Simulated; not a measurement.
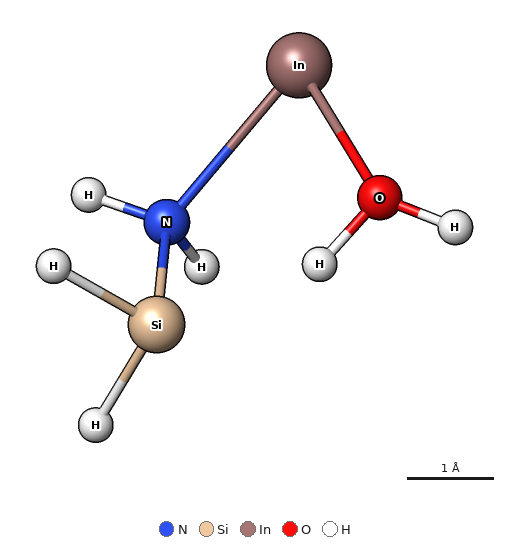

The starting structure (ball-and-stick view, seen at a tilt). Sticks mark near contacts. Bond lengths as drawn: H–N 1.02 to 1.03 Å, H–O 0.97 to 1.05 Å, H–Si 1.52 Å, In–N 2.42 Å, In–O 2.34 Å and N–Si 1.93 Å.

Run report: InSiNH₆O, molecular dynamics (part 1 of 5)

- system: InSiNH₆O
- method: RKS B3LYP/def2-SVP

It belongs to a series of runs on one base structure; here: dynamics from the highest image of the converged band.

Log
```
Engine: dft, x86_64-unknown-linux-gnu
Functional definition: B3LYP
  parameter a0 = 0.2
  parameter ax = 0.72
  parameter ac = 0.81
  exchange = (1 - a0 - ax)*slater_x + ax*b88_x + a0*exact_x
  correlation = (1 - ac)*vwn_rpa_c + ac*lyp_c
1173 factors; integrals over basis functions are off by at most 4.4e-4 eV
mean field evaluation 1: about -16674.1089 eV, gradient 7.1e1 eV
mean field evaluation 2: about -16630.8357 eV, gradient 1.5e2 eV
mean field evaluation 4: about -16683.6803 eV, gradient 1.2e1 eV
mean field evaluation 8: about -16683.9919 eV, gradient 3.6e-1 eV
mean field evaluation 16: about -16683.9923 eV, gradient 4.1e-5 eV
mean field -16683.99229565 eV, -613.1254080491 hartree, gradient 4.1e-5 eV, S^2 0.000000; 0 other end points of the search recorded, 0 dependent functions left out
the calculation of the forces begins
reference -16683.99257003 eV, -613.1254181323 hartree; 28, 28 occupied and 74, 74 virtual orbitals, 1173 factors
md step     0: t =     0.00 fs  T =   100.0 K  F+E_penalty+E_count = -16683.99229565 eV  E_kin = 0.103408 eV  conserved = -16683.88888765 eV  (26 SCF iters)
these checks for a lower state are left out or cut short: starts, cluster_reference, orbital_swaps, neighbouring_geometries, increment
1173 factors; integrals over basis functions are off by at most 4.5e-4 eV
mean field -16683.98901372 eV, -613.1252874403 hartree, gradient 7.5e-6 eV, S^2 0.000000; 0 other end points of the search recorded, 0 dependent functions left out
the calculation of the forces begins
reference -16683.98928859 eV, -613.1252975416 hartree; 28, 28 occupied and 74, 74 virtual orbitals, 1173 factors
md step     1: t =     0.50 fs  T =    96.9 K  F+E_penalty+E_count = -16683.98901372 eV  E_kin = 0.100193 eV  conserved = -16683.88882056 eV  (24 SCF iters)
[... from here on the SCF iterations and repeated set-up lines of each step are left out, up to the last step ...]
md step     2: t =     1.00 fs  T =    89.3 K  F+E_penalty+E_count = -16683.98098911 eV  E_kin = 0.092312 eV  conserved = -16683.88867709 eV  (24 SCF iters)
md step     3: t =     1.50 fs  T =    79.2 K  F+E_penalty+E_count = -16683.97043107 eV  E_kin = 0.081920 eV  conserved = -16683.88851148 eV  (23 SCF iters)
md step     4: t =     2.00 fs  T =    69.2 K  F+E_penalty+E_count = -16683.95991551 eV  E_kin = 0.071538 eV  conserved = -16683.88837786 eV  (23 SCF iters)
md step     5: t =     2.50 fs  T =    61.1 K  F+E_penalty+E_count = -16683.95153731 eV  E_kin = 0.063225 eV  conserved = -16683.88831212 eV  (23 SCF iters)
md step     6: t =     3.00 fs  T =    56.1 K  F+E_penalty+E_count = -16683.94633489 eV  E_kin = 0.058010 eV  conserved = -16683.88832449 eV  (23 SCF iters)
md step     7: t =     3.50 fs  T =    53.9 K  F+E_penalty+E_count = -16683.94412676 eV  E_kin = 0.055729 eV  conserved = -16683.88839754 eV  (23 SCF iters)
md step     8: t =     4.00 fs  T =    53.5 K  F+E_penalty+E_count = -16683.94378793 eV  E_kin = 0.055296 eV  conserved = -16683.88849206 eV  (23 SCF iters)
md step     9: t =     4.50 fs  T =    53.5 K  F+E_penalty+E_count = -16683.94387083 eV  E_kin = 0.055311 eV  conserved = -16683.88856014 eV  (23 SCF iters)
md step    10: t =     5.00 fs  T =    53.0 K  F+E_penalty+E_count = -16683.94335155 eV  E_kin = 0.054786 eV  conserved = -16683.88856562 eV  (23 SCF iters)
md step    11: t =     5.50 fs  T =    51.9 K  F+E_penalty+E_count = -16683.94217945 eV  E_kin = 0.053675 eV  conserved = -16683.88850464 eV  (23 SCF iters)
md step    12: t =     6.00 fs  T =    51.2 K  F+E_penalty+E_count = -16683.94131911 eV  E_kin = 0.052906 eV  conserved = -16683.88841333 eV  (23 SCF iters)
md step    13: t =     6.50 fs  T =    52.1 K  F+E_penalty+E_count = -16683.94218275 eV  E_kin = 0.053831 eV  conserved = -16683.88835203 eV  (24 SCF iters)
md step    14: t =     7.00 fs  T =    55.5 K  F+E_penalty+E_count = -16683.94570936 eV  E_kin = 0.057340 eV  conserved = -16683.88836932 eV  (24 SCF iters)
md step    15: t =     7.50 fs  T =    61.1 K  F+E_penalty+E_count = -16683.95162717 eV  E_kin = 0.063156 eV  conserved = -16683.88847120 eV  (23 SCF iters)
md step    16: t =     8.00 fs  T =    67.5 K  F+E_penalty+E_count = -16683.95836684 eV  E_kin = 0.069751 eV  conserved = -16683.88861560 eV  (24 SCF iters)
md step    17: t =     8.50 fs  T =    72.5 K  F+E_penalty+E_count = -16683.96369590 eV  E_kin = 0.074957 eV  conserved = -16683.88873884 eV  (24 SCF iters)
md step    18: t =     9.00 fs  T =    74.4 K  F+E_penalty+E_count = -16683.96569933 eV  E_kin = 0.076910 eV  conserved = -16683.88878905 eV  (24 SCF iters)
md step    19: t =     9.50 fs  T =    72.4 K  F+E_penalty+E_count = -16683.96358655 eV  E_kin = 0.074838 eV  conserved = -16683.88874836 eV  (24 SCF iters)
md step    20: t =    10.00 fs  T =    67.1 K  F+E_penalty+E_count = -16683.95797476 eV  E_kin = 0.069338 eV  conserved = -16683.88863706 eV  (24 SCF iters)
md step    21: t =    10.50 fs  T =    60.0 K  F+E_penalty+E_count = -16683.95059429 eV  E_kin = 0.062096 eV  conserved = -16683.88849811 eV  (24 SCF iters)
md step    22: t =    11.00 fs  T =    53.4 K  F+E_penalty+E_count = -16683.94361694 eV  E_kin = 0.055237 eV  conserved = -16683.88838032 eV  (27 SCF iters)
md step    23: t =    11.50 fs  T =    48.9 K  F+E_penalty+E_count = -16683.93888955 eV  E_kin = 0.050569 eV  conserved = -16683.88832102 eV  (23 SCF iters)
md step    24: t =    12.00 fs  T =    47.4 K  F+E_penalty+E_count = -16683.93734441 eV  E_kin = 0.049009 eV  conserved = -16683.88833508 eV  (23 SCF iters)
md step    25: t =    12.50 fs  T =    48.7 K  F+E_penalty+E_count = -16683.93876731 eV  E_kin = 0.050357 eV  conserved = -16683.88841042 eV  (23 SCF iters)
md step    26: t =    13.00 fs  T =    51.7 K  F+E_penalty+E_count = -16683.94198972 eV  E_kin = 0.053477 eV  conserved = -16683.88851261 eV  (23 SCF iters)
md step    27: t =    13.50 fs  T =    55.0 K  F+E_penalty+E_count = -16683.94542979 eV  E_kin = 0.056832 eV  conserved = -16683.88859807 eV  (23 SCF iters)
md step    28: t =    14.00 fs  T =    57.2 K  F+E_penalty+E_count = -16683.94776721 eV  E_kin = 0.059134 eV  conserved = -16683.88863369 eV  (24 SCF iters)
md step    29: t =    14.50 fs  T =    57.9 K  F+E_penalty+E_count = -16683.94844915 eV  E_kin = 0.059836 eV  conserved = -16683.88861340 eV  (23 SCF iters)
md step    30: t =    15.00 fs  T =    57.3 K  F+E_penalty+E_count = -16683.94777960 eV  E_kin = 0.059220 eV  conserved = -16683.88856010 eV  (24 SCF iters)
md step    31: t =    15.50 fs  T =    56.1 K  F+E_penalty+E_count = -16683.94656764 eV  E_kin = 0.058057 eV  conserved = -16683.88851022 eV  (23 SCF iters)
md step    32: t =    16.00 fs  T =    55.2 K  F+E_penalty+E_count = -16683.94557647 eV  E_kin = 0.057087 eV  conserved = -16683.88848911 eV  (23 SCF iters)
md step    33: t =    16.50 fs  T =    54.8 K  F+E_penalty+E_count = -16683.94512432 eV  E_kin = 0.056624 eV  conserved = -16683.88850030 eV  (23 SCF iters)
md step    34: t =    17.00 fs  T =    54.6 K  F+E_penalty+E_count = -16683.94502414 eV  E_kin = 0.056495 eV  conserved = -16683.88852890 eV  (23 SCF iters)
md step    35: t =    17.50 fs  T =    54.4 K  F+E_penalty+E_count = -16683.94480887 eV  E_kin = 0.056255 eV  conserved = -16683.88855426 eV  (23 SCF iters)
md step    36: t =    18.00 fs  T =    53.7 K  F+E_penalty+E_count = -16683.94405368 eV  E_kin = 0.055493 eV  conserved = -16683.88856102 eV  (23 SCF iters)
md step    37: t =    18.50 fs  T =    52.3 K  F+E_penalty+E_count = -16683.94263010 eV  E_kin = 0.054088 eV  conserved = -16683.88854234 eV  (23 SCF iters)
md step    38: t =    19.00 fs  T =    50.6 K  F+E_penalty+E_count = -16683.94081393 eV  E_kin = 0.052311 eV  conserved = -16683.88850249 eV  (23 SCF iters)
md step    39: t =    19.50 fs  T =    49.1 K  F+E_penalty+E_count = -16683.93921566 eV  E_kin = 0.050760 eV  conserved = -16683.88845572 eV  (23 SCF iters)
md step    40: t =    20.00 fs  T =    48.5 K  F+E_penalty+E_count = -16683.93855438 eV  E_kin = 0.050133 eV  conserved = -16683.88842157 eV  (23 SCF iters)
md step    41: t =    20.50 fs  T =    49.3 K  F+E_penalty+E_count = -16683.93935298 eV  E_kin = 0.050936 eV  conserved = -16683.88841684 eV  (24 SCF iters)
md step    42: t =    21.00 fs  T =    51.5 K  F+E_penalty+E_count = -16683.94168069 eV  E_kin = 0.053233 eV  conserved = -16683.88844742 eV  (24 SCF iters)
md step    43: t =    21.50 fs  T =    54.7 K  F+E_penalty+E_count = -16683.94506834 eV  E_kin = 0.056564 eV  conserved = -16683.88850389 eV  (24 SCF iters)
md step    44: t =    22.00 fs  T =    58.1 K  F+E_penalty+E_count = -16683.94865676 eV  E_kin = 0.060092 eV  conserved = -16683.88856506 eV  (24 SCF iters)
md step    45: t =    22.50 fs  T =    60.8 K  F+E_penalty+E_count = -16683.95152120 eV  E_kin = 0.062912 eV  conserved = -16683.88860926 eV  (24 SCF iters)
md step    46: t =    23.00 fs  T =    62.3 K  F+E_penalty+E_count = -16683.95300034 eV  E_kin = 0.064373 eV  conserved = -16683.88862702 eV  (27 SCF iters)
md step    47: t =    23.50 fs  T =    62.1 K  F+E_penalty+E_count = -16683.95283673 eV  E_kin = 0.064210 eV  conserved = -16683.88862678 eV  (24 SCF iters)
md step    48: t =    24.00 fs  T =    60.4 K  F+E_penalty+E_count = -16683.95105490 eV  E_kin = 0.062431 eV  conserved = -16683.88862421 eV  (24 SCF iters)
md step    49: t =    24.50 fs  T =    57.2 K  F+E_penalty+E_count = -16683.94772713 eV  E_kin = 0.059101 eV  conserved = -16683.88862572 eV  (24 SCF iters)
md step    50: t =    25.00 fs  T =    52.5 K  F+E_penalty+E_count = -16683.94288234 eV  E_kin = 0.054263 eV  conserved = -16683.88861904 eV  (24 SCF iters)
md step    51: t =    25.50 fs  T =    46.5 K  F+E_penalty+E_count = -16683.93668227 eV  E_kin = 0.048098 eV  conserved = -16683.88858429 eV  (24 SCF iters)
md step    52: t =    26.00 fs  T =    39.8 K  F+E_penalty+E_count = -16683.92970101 eV  E_kin = 0.041185 eV  conserved = -16683.88851651 eV  (24 SCF iters)
md step    53: t =    26.50 fs  T =    33.4 K  F+E_penalty+E_count = -16683.92300203 eV  E_kin = 0.034569 eV  conserved = -16683.88843268 eV  (24 SCF iters)
md step    54: t =    27.00 fs  T =    28.5 K  F+E_penalty+E_count = -16683.91788251 eV  E_kin = 0.029520 eV  conserved = -16683.88836282 eV  (24 SCF iters)
md step    55: t =    27.50 fs  T =    26.2 K  F+E_penalty+E_count = -16683.91542345 eV  E_kin = 0.027092 eV  conserved = -16683.88833102 eV  (25 SCF iters)
md step    56: t =    28.00 fs  T =    26.9 K  F+E_penalty+E_count = -16683.91611892 eV  E_kin = 0.027774 eV  conserved = -16683.88834447 eV  (24 SCF iters)
md step    57: t =    28.50 fs  T =    30.3 K  F+E_penalty+E_count = -16683.91975512 eV  E_kin = 0.031360 eV  conserved = -16683.88839469 eV  (24 SCF iters)
md step    58: t =    29.00 fs  T =    35.8 K  F+E_penalty+E_count = -16683.92552916 eV  E_kin = 0.037063 eV  conserved = -16683.88846611 eV  (23 SCF iters)
md step    59: t =    29.50 fs  T =    42.3 K  F+E_penalty+E_count = -16683.93229289 eV  E_kin = 0.043751 eV  conserved = -16683.88854185 eV  (24 SCF iters)
md step    60: t =    30.00 fs  T =    48.6 K  F+E_penalty+E_count = -16683.93882776 eV  E_kin = 0.050222 eV  conserved = -16683.88860558 eV  (24 SCF iters)
md step    61: t =    30.50 fs  T =    53.6 K  F+E_penalty+E_count = -16683.94411422 eV  E_kin = 0.055472 eV  conserved = -16683.88864186 eV  (24 SCF iters)
md step    62: t =    31.00 fs  T =    57.0 K  F+E_penalty+E_count = -16683.94757675 eV  E_kin = 0.058936 eV  conserved = -16683.88864044 eV  (24 SCF iters)
md step    63: t =    31.50 fs  T =    58.6 K  F+E_penalty+E_count = -16683.94923415 eV  E_kin = 0.060630 eV  conserved = -16683.88860446 eV  (24 SCF iters)
md step    64: t =    32.00 fs  T =    59.1 K  F+E_penalty+E_count = -16683.94963511 eV  E_kin = 0.061079 eV  conserved = -16683.88855598 eV  (24 SCF iters)
md step    65: t =    32.50 fs  T =    59.0 K  F+E_penalty+E_count = -16683.94950936 eV  E_kin = 0.060981 eV  conserved = -16683.88852798 eV  (24 SCF iters)
md step    66: t =    33.00 fs  T =    58.7 K  F+E_penalty+E_count = -16683.94925860 eV  E_kin = 0.060714 eV  conserved = -16683.88854479 eV  (24 SCF iters)
md step    67: t =    33.50 fs  T =    58.0 K  F+E_penalty+E_count = -16683.94860452 eV  E_kin = 0.060005 eV  conserved = -16683.88859914 eV  (24 SCF iters)
md step    68: t =    34.00 fs  T =    56.1 K  F+E_penalty+E_count = -16683.94671030 eV  E_kin = 0.058059 eV  conserved = -16683.88865158 eV  (24 SCF iters)
md step    69: t =    34.50 fs  T =    52.3 K  F+E_penalty+E_count = -16683.94277756 eV  E_kin = 0.054121 eV  conserved = -16683.88865625 eV  (27 SCF iters)
md step    70: t =    35.00 fs  T =    46.6 K  F+E_penalty+E_count = -16683.93674204 eV  E_kin = 0.048150 eV  conserved = -16683.88859212 eV  (23 SCF iters)
md step    71: t =    35.50 fs  T =    39.8 K  F+E_penalty+E_count = -16683.92958911 eV  E_kin = 0.041110 eV  conserved = -16683.88847885 eV  (23 SCF iters)
md step    72: t =    36.00 fs  T =    33.6 K  F+E_penalty+E_count = -16683.92305977 eV  E_kin = 0.034695 eV  conserved = -16683.88836432 eV  (23 SCF iters)
md step    73: t =    36.50 fs  T =    29.6 K  F+E_penalty+E_count = -16683.91892181 eV  E_kin = 0.030624 eV  conserved = -16683.88829735 eV  (23 SCF iters)
md step    74: t =    37.00 fs  T =    28.9 K  F+E_penalty+E_count = -16683.91821706 eV  E_kin = 0.029913 eV  conserved = -16683.88830364 eV  (23 SCF iters)
md step    75: t =    37.50 fs  T =    31.4 K  F+E_penalty+E_count = -16683.92085362 eV  E_kin = 0.032476 eV  conserved = -16683.88837766 eV  (23 SCF iters)
md step    76: t =    38.00 fs  T =    36.0 K  F+E_penalty+E_count = -16683.92567844 eV  E_kin = 0.037188 eV  conserved = -16683.88849018 eV  (24 SCF iters)
md step    77: t =    38.50 fs  T =    40.9 K  F+E_penalty+E_count = -16683.93092929 eV  E_kin = 0.042327 eV  conserved = -16683.88860208 eV  (24 SCF iters)
md step    78: t =    39.00 fs  T =    44.7 K  F+E_penalty+E_count = -16683.93485491 eV  E_kin = 0.046178 eV  conserved = -16683.88867667 eV  (24 SCF iters)
md step    79: t =    39.50 fs  T =    46.0 K  F+E_penalty+E_count = -16683.93630099 eV  E_kin = 0.047611 eV  conserved = -16683.88868951 eV  (24 SCF iters)
md step    80: t =    40.00 fs  T =    44.9 K  F+E_penalty+E_count = -16683.93510042 eV  E_kin = 0.046465 eV  conserved = -16683.88863525 eV  (24 SCF iters)
md step    81: t =    40.50 fs  T =    42.2 K  F+E_penalty+E_count = -16683.93213804 eV  E_kin = 0.043602 eV  conserved = -16683.88853586 eV  (24 SCF iters)
md step    82: t =    41.00 fs  T =    39.2 K  F+E_penalty+E_count = -16683.92899285 eV  E_kin = 0.040556 eV  conserved = -16683.88843687 eV  (24 SCF iters)
md step    83: t =    41.50 fs  T =    37.6 K  F+E_penalty+E_count = -16683.92721934 eV  E_kin = 0.038830 eV  conserved = -16683.88838910 eV  (23 SCF iters)
md step    84: t =    42.00 fs  T =    37.9 K  F+E_penalty+E_count = -16683.92756342 eV  E_kin = 0.039143 eV  conserved = -16683.88842040 eV  (24 SCF iters)
md step    85: t =    42.50 fs  T =    39.7 K  F+E_penalty+E_count = -16683.92955245 eV  E_kin = 0.041039 eV  conserved = -16683.88851394 eV  (23 SCF iters)
md step    86: t =    43.00 fs  T =    41.7 K  F+E_penalty+E_count = -16683.93175524 eV  E_kin = 0.043138 eV  conserved = -16683.88861695 eV  (23 SCF iters)
md step    87: t =    43.50 fs  T =    42.5 K  F+E_penalty+E_count = -16683.93258843 eV  E_kin = 0.043917 eV  conserved = -16683.88867183 eV  (24 SCF iters)
md step    88: t =    44.00 fs  T =    41.1 K  F+E_penalty+E_count = -16683.93119992 eV  E_kin = 0.042551 eV  conserved = -16683.88864888 eV  (23 SCF iters)
md step    89: t =    44.50 fs  T =    38.1 K  F+E_penalty+E_count = -16683.92793393 eV  E_kin = 0.039374 eV  conserved = -16683.88855959 eV  (23 SCF iters)
md step    90: t =    45.00 fs  T =    34.5 K  F+E_penalty+E_count = -16683.92416218 eV  E_kin = 0.035714 eV  conserved = -16683.88844790 eV  (23 SCF iters)
md step    91: t =    45.50 fs  T =    32.1 K  F+E_penalty+E_count = -16683.92160903 eV  E_kin = 0.033242 eV  conserved = -16683.88836724 eV  (23 SCF iters)
md step    92: t =    46.00 fs  T =    32.1 K  F+E_penalty+E_count = -16683.92152146 eV  E_kin = 0.033166 eV  conserved = -16683.88835591 eV  (23 SCF iters)
md step    93: t =    46.50 fs  T =    34.5 K  F+E_penalty+E_count = -16683.92406831 eV  E_kin = 0.035647 eV  conserved = -16683.88842102 eV  (27 SCF iters)
md step    94: t =    47.00 fs  T =    38.4 K  F+E_penalty+E_count = -16683.92822391 eV  E_kin = 0.039687 eV  conserved = -16683.88853649 eV  (23 SCF iters)
md step    95: t =    47.50 fs  T =    42.1 K  F+E_penalty+E_count = -16683.93217312 eV  E_kin = 0.043519 eV  conserved = -16683.88865417 eV  (24 SCF iters)
md step    96: t =    48.00 fs  T =    43.8 K  F+E_penalty+E_count = -16683.93406604 eV  E_kin = 0.045343 eV  conserved = -16683.88872325 eV  (24 SCF iters)
md step    97: t =    48.50 fs  T =    42.7 K  F+E_penalty+E_count = -16683.93282196 eV  E_kin = 0.044113 eV  conserved = -16683.88870853 eV  (24 SCF iters)
md step    98: t =    49.00 fs  T =    38.7 K  F+E_penalty+E_count = -16683.92867004 eV  E_kin = 0.040062 eV  conserved = -16683.88860830 eV  (24 SCF iters)
md step    99: t =    49.50 fs  T =    33.6 K  F+E_penalty+E_count = -16683.92317217 eV  E_kin = 0.034714 eV  conserved = -16683.88845838 eV  (23 SCF iters)
md step   100: t =    50.00 fs  T =    29.3 K  F+E_penalty+E_count = -16683.91865633 eV  E_kin = 0.030335 eV  conserved = -16683.88832110 eV  (23 SCF iters)
md step   101: t =    50.50 fs  T =    28.0 K  F+E_penalty+E_count = -16683.91724455 eV  E_kin = 0.028987 eV  conserved = -16683.88825799 eV  (23 SCF iters)
md step   102: t =    51.00 fs  T =    30.6 K  F+E_penalty+E_count = -16683.91991245 eV  E_kin = 0.031616 eV  conserved = -16683.88829597 eV  (23 SCF iters)
md step   103: t =    51.50 fs  T =    36.4 K  F+E_penalty+E_count = -16683.92607222 eV  E_kin = 0.037658 eV  conserved = -16683.88841395 eV  (23 SCF iters)
md step   104: t =    52.00 fs  T =    43.8 K  F+E_penalty+E_count = -16683.93389218 eV  E_kin = 0.045336 eV  conserved = -16683.88855619 eV  (23 SCF iters)
md step   105: t =    52.50 fs  T =    50.8 K  F+E_penalty+E_count = -16683.94115041 eV  E_kin = 0.052487 eV  conserved = -16683.88866339 eV  (24 SCF iters)
md step   106: t =    53.00 fs  T =    55.6 K  F+E_penalty+E_count = -16683.94615801 eV  E_kin = 0.057459 eV  conserved = -16683.88869912 eV  (24 SCF iters)
md step   107: t =    53.50 fs  T =    57.7 K  F+E_penalty+E_count = -16683.94833827 eV  E_kin = 0.059678 eV  conserved = -16683.88866025 eV  (24 SCF iters)
md step   108: t =    54.00 fs  T =    57.7 K  F+E_penalty+E_count = -16683.94828465 eV  E_kin = 0.059712 eV  conserved = -16683.88857310 eV  (24 SCF iters)
md step   109: t =    54.50 fs  T =    56.9 K  F+E_penalty+E_count = -16683.94734902 eV  E_kin = 0.058867 eV  conserved = -16683.88848158 eV  (23 SCF iters)
md step   110: t =    55.00 fs  T =    56.6 K  F+E_penalty+E_count = -16683.94695349 eV  E_kin = 0.058523 eV  conserved = -16683.88843011 eV  (23 SCF iters)
md step   111: t =    55.50 fs  T =    57.5 K  F+E_penalty+E_count = -16683.94789643 eV  E_kin = 0.059450 eV  conserved = -16683.88844615 eV  (23 SCF iters)
md step   112: t =    56.00 fs  T =    59.4 K  F+E_penalty+E_count = -16683.94993269 eV  E_kin = 0.061407 eV  conserved = -16683.88852577 eV  (23 SCF iters)
md step   113: t =    56.50 fs  T =    61.1 K  F+E_penalty+E_count = -16683.95183660 eV  E_kin = 0.063203 eV  conserved = -16683.88863361 eV  (23 SCF iters)
md step   114: t =    57.00 fs  T =    61.2 K  F+E_penalty+E_count = -16683.95196142 eV  E_kin = 0.063246 eV  conserved = -16683.88871510 eV  (24 SCF iters)
md step   115: t =    57.50 fs  T =    58.4 K  F+E_penalty+E_count = -16683.94908193 eV  E_kin = 0.060360 eV  conserved = -16683.88872210 eV  (24 SCF iters)
md step   116: t =    58.00 fs  T =    52.7 K  F+E_penalty+E_count = -16683.94312404 eV  E_kin = 0.054484 eV  conserved = -16683.88864044 eV  (23 SCF iters)
md step   117: t =    58.50 fs  T =    45.3 K  F+E_penalty+E_count = -16683.93537583 eV  E_kin = 0.046875 eV  conserved = -16683.88850049 eV  (27 SCF iters)
```

Run time: the B3LYP/def2-SVP dynamics run behind this (10 atoms in its input) needed 5.2 min of wall time on 2 threads of Intel Xeon 6975P-C (Granite Rapids), with a peak memory of 0.25 GiB. The command was `dft run input.yaml --threads 2 --pin off --max-ram 3072MiB --backend cpu --events-out ev --progress --plain --runs-dir out`. The host was shared, and the program was a development build.
